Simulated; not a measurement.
# Residual resistivity of an alloy: W(100) with 4 layers of random W-Al, 2x2

Wanted: resistance against the alloy's length, first W(100) with 4 layers of random W-Al, 2x2.

Method: plane-wave DFT, PBE, PAW files; ballistic transport by layer matching (Landauer), zero bias; PAW set soft_1.

### 1. Set-up

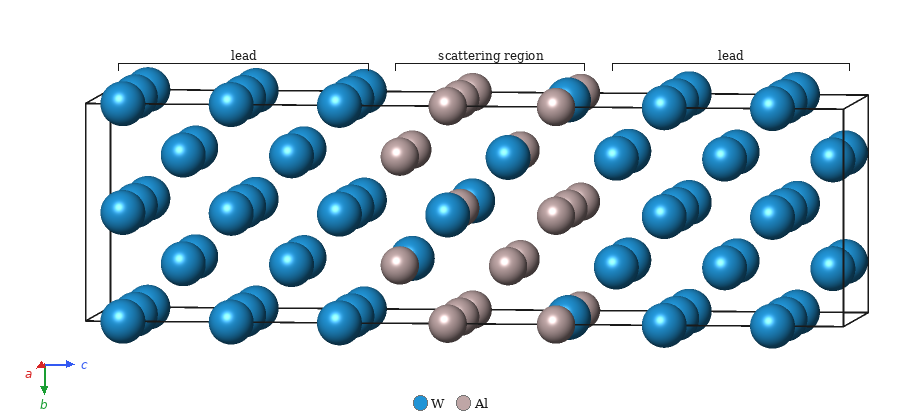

Start, viewed from the side, with the c axis across the page; tungsten blue, aluminium light grey. Some periodic images of atoms are drawn too.

The cell holds 56 atoms: 44 W and 12 Al. Its edges and angles: a = 6.330 Å, b = 6.330 Å, c = 22.154 Å, α = 90.0°, β = 90.0°, γ = 90.0°. It derives from W. Regions: lead, 40 atoms (40 W); scattering region, 16 atoms (12 Al and 4 W). The structure is stacked along c, and the current runs across the ab planes.

### 2. With 4 alloy layers

In 4 layers a share of 0.75 of the sites is given to Al at random. The layers about the cell's end stay perfect and serve as the lead. Energies from -0.05 to 0.05 eV in steps of 0.05 eV are too few for the program's thermal sum, so it prints no conductance; for a metal the transmission near the Fermi level serves, at a fraction of the cost.

The input, input.yaml:

```yaml
crystal:
  lattice:
    - [6.3296, 0.0, 0.0]
    - [0.0, 6.3296, 0.0]
    - [0.0, 0.0, 22.1536]
  atoms:
    - { symbol: W, position: [0.0, 0.0, 0.0357142857] }
    - { symbol: W, position: [0.0, 0.5, 0.0357142857] }
    - { symbol: W, position: [0.5, 0.0, 0.0357142857] }
    - { symbol: W, position: [0.5, 0.5, 0.0357142857] }
    - { symbol: W, position: [0.25, 0.25, 0.1071428571] }
    - { symbol: W, position: [0.25, 0.75, 0.1071428571] }
    - { symbol: W, position: [0.75, 0.25, 0.1071428571] }
    - { symbol: W, position: [0.75, 0.75, 0.1071428571] }
    - { symbol: W, position: [0.0, 0.0, 0.1785714286] }
    - { symbol: W, position: [0.0, 0.5, 0.1785714286] }
    - { symbol: W, position: [0.5, 0.0, 0.1785714286] }
    - { symbol: W, position: [0.5, 0.5, 0.1785714286] }
    - { symbol: W, position: [0.25, 0.25, 0.25] }
    - { symbol: W, position: [0.25, 0.75, 0.25] }
    - { symbol: W, position: [0.75, 0.25, 0.25] }
    - { symbol: W, position: [0.75, 0.75, 0.25] }
    - { symbol: W, position: [0.0, 0.0, 0.3214285714] }
    - { symbol: W, position: [0.0, 0.5, 0.3214285714] }
    - { symbol: W, position: [0.5, 0.0, 0.3214285714] }
    - { symbol: W, position: [0.5, 0.5, 0.3214285714] }
    - { symbol: Al, position: [0.25, 0.25, 0.3928571429] }
    - { symbol: W, position: [0.25, 0.75, 0.3928571429] }
    - { symbol: Al, position: [0.75, 0.25, 0.3928571429] }
    - { symbol: Al, position: [0.75, 0.75, 0.3928571429] }
    - { symbol: Al, position: [0.0, 0.0, 0.4642857143] }
    - { symbol: W, position: [0.0, 0.5, 0.4642857143] }
    - { symbol: Al, position: [0.5, 0.0, 0.4642857143] }
    - { symbol: Al, position: [0.5, 0.5, 0.4642857143] }
    - { symbol: Al, position: [0.25, 0.25, 0.5357142857] }
    - { symbol: Al, position: [0.25, 0.75, 0.5357142857] }
    - { symbol: W, position: [0.75, 0.25, 0.5357142857] }
    - { symbol: Al, position: [0.75, 0.75, 0.5357142857] }
    - { symbol: Al, position: [0.0, 0.0, 0.6071428571] }
    - { symbol: Al, position: [0.0, 0.5, 0.6071428571] }
    - { symbol: W, position: [0.5, 0.0, 0.6071428571] }
    - { symbol: Al, position: [0.5, 0.5, 0.6071428571] }
    - { symbol: W, position: [0.25, 0.25, 0.6785714286] }
    - { symbol: W, position: [0.25, 0.75, 0.6785714286] }
    - { symbol: W, position: [0.75, 0.25, 0.6785714286] }
    - { symbol: W, position: [0.75, 0.75, 0.6785714286] }
    - { symbol: W, position: [0.0, 0.0, 0.75] }
    - { symbol: W, position: [0.0, 0.5, 0.75] }
    - { symbol: W, position: [0.5, 0.0, 0.75] }
    - { symbol: W, position: [0.5, 0.5, 0.75] }
    - { symbol: W, position: [0.25, 0.25, 0.8214285714] }
    - { symbol: W, position: [0.25, 0.75, 0.8214285714] }
    - { symbol: W, position: [0.75, 0.25, 0.8214285714] }
    - { symbol: W, position: [0.75, 0.75, 0.8214285714] }
    - { symbol: W, position: [0.0, 0.0, 0.8928571429] }
    - { symbol: W, position: [0.0, 0.5, 0.8928571429] }
    - { symbol: W, position: [0.5, 0.0, 0.8928571429] }
    - { symbol: W, position: [0.5, 0.5, 0.8928571429] }
    - { symbol: W, position: [0.25, 0.25, 0.9642857143] }
    - { symbol: W, position: [0.25, 0.75, 0.9642857143] }
    - { symbol: W, position: [0.75, 0.25, 0.9642857143] }
    - { symbol: W, position: [0.75, 0.75, 0.9642857143] }
kpoints:
  mp_grid: { grid: [4, 4, 1] }
hamiltonian:
  xc: pbe
  pseudopotentials: { kind: paw, paw: { folder: soft_1 } }
scf:
  occupations: { method: fermi_dirac, width: 0.1 }
output:
  transmission: { leads: [[0, 4]], kmesh: [8, 8], e_range: [-0.05, 0.05], de: 0.05 }
  write_potential: true
  write_density: true
  volumetric_format: npy
```

Run with:

```bash
$ dft run input.yaml --threads 4 --pin off --max-ram 15360MiB --backend cpu --events-out ev --progress --plain --runs-dir out
```

Numbers of over 12 decimals in the logs are rounded to 6 here.

Output:

```text
Engine: dft, aarch64-unknown-linux-gnu
Pseudopotentials: kind: paw
Pseudopotential: W, paw, valence charge 14, recommended cutoff 420 eV (normal), soft_1/W.paw
Pseudopotential: Al, paw, valence charge 3, recommended cutoff 420 eV (normal), soft_1/Al.paw
Functional definition: PBE
  parameter kappa = 0.804
  parameter beta = 0.066725
  exchange = pbe_x(kappa = kappa, mu = beta*pi^2/3)
  correlation = pbe_c(beta = beta)
Crystal: 56 atoms, lattice volume = 887.558 Å³
Basis set: ecut = 420 eV, 17351 PW (Γ)
Bands: 392, of which v1, the nominal top of the filled ones, is band 326 counted from 1 (325 counted from 0)
Symmetry: 4 space group operations
Space group: C2/m (ITA 12), of the structure as read, at distance tolerance 9.6e-5 Å
k-points: 7 of 16
Non-local potential: W, projectors of the file, l = 0: 3, l = 1: 2, l = 2: 2, l = 3: 1
Non-local potential: Al, projectors of the file, l = 0: 2, l = 1: 2, l = 2: 1
PAW form: soft (Blöchl's): semilocal exchange-correlation on the pseudo side does not see the compensation charge
PAW one-centre angular grid: W, 590 points (default); XC on 64 Gauss nodes
PAW one-centre angular grid: Al, 110 points (default); XC on 64 Gauss nodes
Initial density: superposition of atomic densities (chi_scale 0.1, normalization cell, long waves of neutral atoms (reshape's long-wave potential 6.86 eV rms, cloud 2.83 Å wide))
Initial wavefunctions: pseudopotential atomic-orbital guess
Functional: x = pbe(κ = 0.804, μ = 0.219515), c = pbe(β = 0.066725)
SCF iter   1: F=—  HF=-463440.587213 eV  |F-HF|=—  |Δ(HF+E_count)|=         —  Δρ=5.90e-2  dr2=7.67e1  ethr=3.10e-3  ⟨swp⟩=6.1  Hψ=11571  notcnv=0
preconditioner: auto → Kerker (q_TF=auto, 2.592 Å⁻¹)  [metal: Δε(μ)=0.018 eV  Ē_g=5.345 eV  σ=0.100 eV  W_gap=0.05  n_scr=262 (ndim 8)  ℏωp=21.6 eV  f_vac=0.000  D(μ)=22.91/eV (n_scr^D=138)]
SCF iter   2: F=—  HF=-463433.565568 eV  |F-HF|=—  |Δ(HF+E_count)|=    7.02e0  Δρ=3.53e-2  dr2=2.82e1  ethr=3.10e-3  ⟨swp⟩=3.0  Hψ=4452  notcnv=0  defer=9
SCF iter   3: F=—  HF=-463430.045118 eV  |F-HF|=—  |Δ(HF+E_count)|=    3.52e0  Δρ=3.33e-3  dr2=1.54e-1  ethr=3.10e-3  ⟨swp⟩=3.4  Hψ=4979  notcnv=0  defer=7
SCF iter   4: F=—  HF=-463430.029811 eV  |F-HF|=—  |Δ(HF+E_count)|=   1.53e-2  Δρ=6.38e-4  dr2=2.17e-2  ethr=2.36e-5  ⟨swp⟩=2.7  Hψ=4709  notcnv=0
SCF iter   5: F=—  HF=-463430.028062 eV  |F-HF|=—  |Δ(HF+E_count)|=   1.75e-3  Δρ=1.97e-4  dr2=1.07e-3  ethr=3.32e-6  ⟨swp⟩=1.4  Hψ=2755  notcnv=0
SCF iter   6: F=—  HF=-463430.027925 eV  |F-HF|=—  |Δ(HF+E_count)|=   1.37e-4  Δρ=4.31e-5  dr2=1.49e-4  ethr=1.64e-7  ⟨swp⟩=2.1  Hψ=3556  notcnv=0
SCF iter   7: F=—  HF=-463430.027919 eV  |F-HF|=—  |Δ(HF+E_count)|=   5.96e-6  Δρ=1.12e-5  dr2=8.37e-6  ethr=2.29e-8  ⟨swp⟩=1.1  Hψ=2745  notcnv=0
SCF iter   8: F=—  HF=-463430.027513 eV  |F-HF|=—  |Δ(HF+E_count)|=   4.06e-4  Δρ=2.31e-6  dr2=5.57e-7  ethr=1.28e-9  ⟨swp⟩=1.9  Hψ=3217  notcnv=0
SCF iter   9: F=-463430.027513 eV  HF=-463430.027513 eV  |F-HF|=1.12e-8  |Δ(HF+E_count)|=   1.46e-8  Δρ=4.07e-7  dr2=1.21e-8  ethr=1.53e-11  ⟨swp⟩=6.7  Hψ=6462  notcnv=0
SCF 1 converged in 9 iterations: F = -463430.027513 eV  dr2 = 1.21e-8
  greatest PAW one-centre occupation: 0.999 electrons in one spin orbital (limit 2), on the W atom at site 46 (counted from 0), in its partial waves of l = 0
transmission: 60 of 588 steps passed
transmission: 126 of 588 steps passed
[...]
transmission: 588 of 588 steps passed
SCF converged after 9 iterations
Free energy (F): -463430.027513 eV
Harris-Foulkes:  -463430.027513 eV  (|F-HF|=1.12e-8)
Internal energy: -463429.189650 eV  (E = F + TS)
E sigma→0 (E₀):  -463429.608581 eV
Entropy (-TS):   -0.837863 eV (-14.962 meV/atom)
Fermi energy:    19.328132 eV
--- Per-component energies (eV) ---
  E_band       = -5020.015766
  E_kinetic    = 18831.981210
  E_local      = -102215.171638  (includes V_loc(G=0)·N_el)
  E_nonlocal   = -998.406357
  E_hartree    = 48541.942715
  E_xc         = -12233.107625
  E_vxc        = -10532.001187  (∫ρ·V_xc dr)
  E_paw        = -383058.647767  (= ΣΔE_a)
  E_vpaw       = -7190.323061  (= ΣTr[D̂ρ^β])
  E_aug_tail   = 0.006451  (compensation charges beyond the density's cutoff)
  E_ewald      = -32297.786639
  E_smearing   = -0.837863  (= −TS)
  E_closure    = -0.000000  (closes the sum)
  Σ components = -463430.027513   (vs F -463430.027513, Δ=0.00e0)
--- Band table (eV; the first three rows and the last of 7) ---
  k-point 0: bands = [... 322 lower, 19.1950, 19.2047, 19.2425, 19.3114, 19.3802, 19.3918, 19.4295, 19.5437, ... 62 higher]
  k-point 1: bands = [... 322 lower, 19.0227, 19.0797, 19.2098, 19.3402, 19.3657, 19.4287, 19.4525, 19.4932, ... 62 higher]
  k-point 2: bands = [... 322 lower, 19.2792, 19.3046, 19.3376, 19.3877, 19.4853, 19.5284, 19.6070, 19.6235, ... 62 higher]
  k-point 6: bands = [... 322 lower, 18.7814, 18.9176, 18.9746, 19.1427, 19.2465, 19.4155, 19.4914, 19.7645, ... 62 higher]
--- Transmission ---
  basis      : 349 plane waves across, 28 finite elements along
  points     : 21, standing for a mesh of 8 x 8
  energies   : 3 from -0.050000 to 0.050000 eV about the Fermi level, 0.050000 eV apart; the leads are filled to 0.000000 eV, and channels, transmission and decay are at 0.000000 eV
  crystal 0  : W4, at the sites [0, 4], period 1.5824 Å, over 15.82 Å; its Hamiltonian steps by up to 27.5 meV: too much for a lead, lay more layers or, if its atoms are ordered, name the step of that order
    offset         : up to 0.0000 Å between an atom of the period and one for which it stands
    channels       : 5.031250e0 a spin
    conductance    : none, the energies end too early or step too widely for 300 K: set another output.transmission.e_range or a lower de, or, where they end at an eighth of basis.ecutwfc, a higher one
    slowest decay  : 0.0389 /Å at (0.5000, 0.5000)
  junction   : crystal 0 to crystal 0, 0.70 to 21.27 Å
    transmission   : 1.099299e0 a spin
    conductance    : none, the energies end too early or step too widely for 300 K: set another output.transmission.e_range or a lower de, or, where they end at an eighth of basis.ecutwfc, a higher one
```

The job ended after 7.5 min (4 threads of Arm Neoverse V2, shared host; peak memory 6.7 GiB).

Numbers from this step:

```
free energy                                    : -463430.0275 eV
energy at zero smearing                        : -463429.6086 eV
Fermi energy                                   : 19.33 eV
cell area                                      : 40.06 Å²
transmission per spin nearest the Fermi level  : 1.099
open channels per spin nearest the Fermi level : 5.031
step of the lead's potential                   : 27.5 meV
```

Per spin. The transmission, zone mean by energy, zero at the Fermi level:

```csv
energy (eV),"transmission, zone mean"
-0.0500,1.01
0.0000,1.10
0.0500,1.04
```

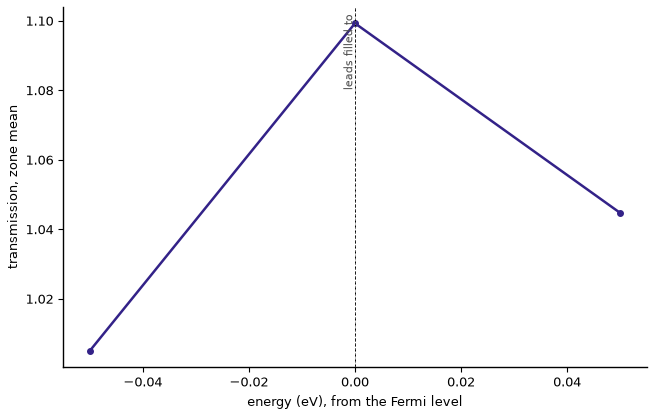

Transmission, zone mean against energy.

Per spin. The open channels, zone mean, lead by energy, zero at the Fermi level:

| energy (eV) | open channels, zone mean, lead |
| --- | --- |
| -0.0500 | 4.66 |
| 0.0000 | 5.03 |
| 0.0500 | 5.66 |

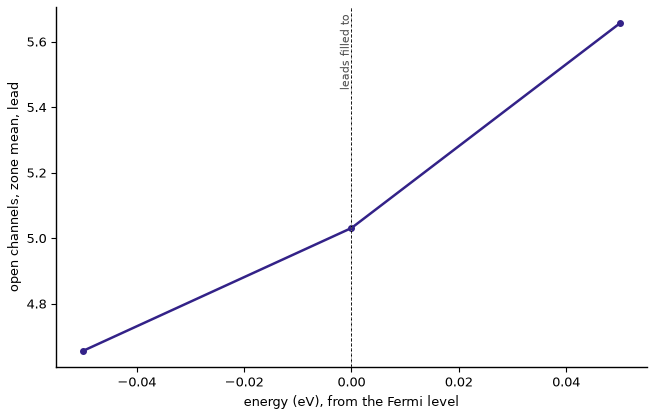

Open channels, zone mean, lead, plotted against energy.

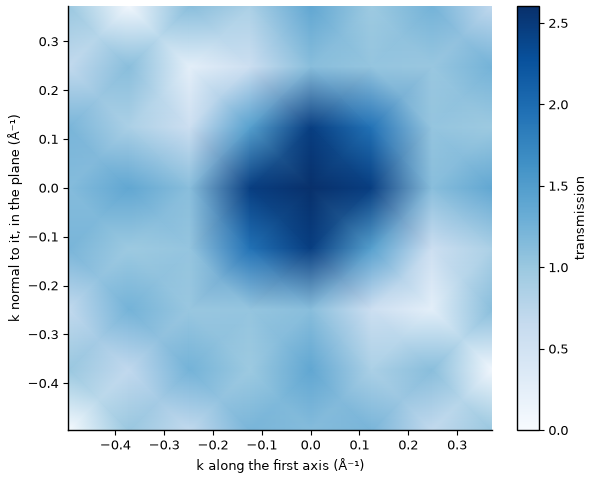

Transmission over k1 and k2. At 0.0000 eV from the Fermi level.

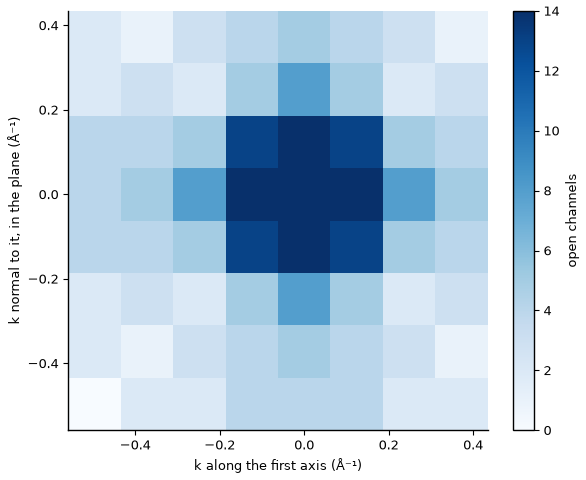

Open channels over k1 and k2. At 0.0000 eV from the Fermi level.

Over the solved energies the transmission per spin lies between 1.01 and 1.10, out of 5.11 channels of the lead on average (up to 5.66). The log calls the step of a lead's potential too much.

(Continued in part 2 of 2.)

[Logs are printed without paths, hosts, clocks, repeated set-up lines and the standing remarks that a program may print on its own settings, such as how far it seeks lower states.]

[Hosts, paths, dates, database ids (printed as entryN), source tags and the programs' standing remarks are cut or masked in the printed files.]
